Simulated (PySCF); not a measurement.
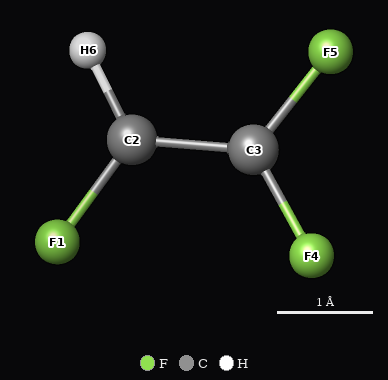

Figure 1. The input geometry (ball-and-stick view, seen at a tilt; atoms are numbered from 1 in the order of the input).

# Single-point calculation of C₂HF₃

System: C₂HF₃, multiplicity 3.
Method: M06-2X/def2-SVPD, UKS (PySCF 2.14.0).

The geometry is that of the parent species in another charge or spin state. The geometry comes from this level: PBE0-D4/def2-TZVP.

The input (calc.py)
```python
from pyscf import gto, dft

molecule = gto.Mole()
molecule.atom = 'input.xyz'
molecule.verbose = 3
molecule.max_memory = 1860
molecule.spin = 2
molecule.basis = 'def2-svpd'
molecule.build()

calc0 = dft.UKS(molecule)
calc0.xc = 'm06-2x'
calc0.conv_tol = 1e-10
calc0.grids.level = 5
calc0.kernel()
if not calc0.converged:
    calc0 = calc0.newton().run(calc0.mo_coeff, calc0.mo_occ)

e_tot = calc0.e_tot
print(f'total energy: {e_tot:.8f} hartree')
```

File input.xyz
```
6

F     -0.886000    -0.775600     1.311900
C     -0.353300     0.181600     0.553600
C      0.342700    -0.121300    -0.526600
F      0.577800    -1.334100    -0.955300
F      0.885500     0.787000    -1.303100
H     -0.524600     1.198400     0.873400
```

Hardware: 1 thread of Intel Xeon @ 2.50GHz (Skylake/Cascade Lake), 12 GiB of memory available, shared host.

Launch command:
```bash
OMP_NUM_THREADS=1 python calc.py
```

Log
```
WARN: HOMO 0.01597724493831 >= LUMO -0.238724459937433

WARN: HOMO -0.200480944276355 >= LUMO -0.341551174377273

WARN: HOMO -0.111083784441054 >= LUMO -0.208486189881991

WARN: HOMO -0.124523394177983 >= LUMO -0.141450568459827

converged SCF energy = -375.715541346783  <S^2> = 2.0083312  2S+1 = 3.005549
total energy: -375.71554135 hartree
```

Summary

```json
{"quantity": "outcome", "value": "converged"}
{"quantity": "total energy", "value": "−375.715541 hartree"}
{"quantity": "basis functions", "value": "117"}
{"quantity": "⟨S²⟩", "value": "2.008"}
{"quantity": "dipole moment", "value": "1.30 D"}
{"quantity": "wall time", "value": "80 s"}
{"quantity": "peak memory", "value": "0.7 GiB"}
```
